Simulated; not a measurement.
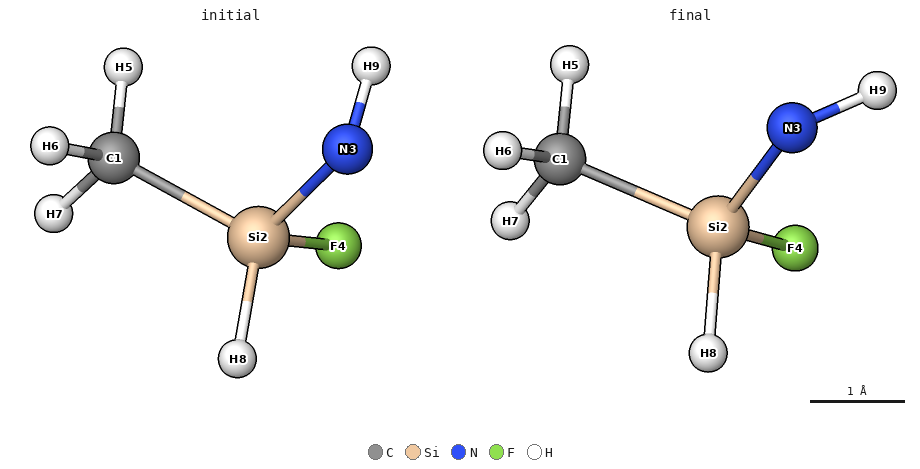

The structure of CH₅FNSi (multiplicity 2) (coarse preliminary run) before (left) and after (right) a relaxation, at one scale.

Style: ball-and-stick. Shown at a tilt.

The start comes from a force field.

The calculation used UKS PBE-D4/def2-SVP. Set-up: force threshold 0.03 eV/Å; at most 200 steps.

What changed between the two?

H9 moves most after the best rigid fit: 0.58 Å. Largest moves by element: H 0.58 Å, N 0.28 Å, C 0.16 Å, Si 0.11 Å, F 0.09 Å. Near-neighbour distances that change, for instance: C1–Si2 1.798 → 1.877 Å, Si2–H8 1.443 → 1.504 Å, Si2–F4 1.598 → 1.648 Å, Si2–N3 1.721 → 1.748 Å. Among the angles between lasting bonds that change: N3–Si2–F4 105.6° → 114.8°, H6–C1–H7 102.3° → 108.9°, F4–Si2–H8 112.6° → 107.0°. Among other motions, groups turn about Si2–N3 by about 55°. Over 6 geometry steps the energy falls by 34.2 kJ/mol. Largest force component: 2.3 eV/Å at the start, 0.028 eV/Å at the end.

Cost: the run behind this (9 atoms in its input) took 9 s of wall time on 4 threads of Arm Neoverse V2. Launch command: `dft run in.yaml --threads 4 --pin off --events-out ev --progress --plain --max-ram 10444MiB`. The host was shared with other jobs. The program was a development build.
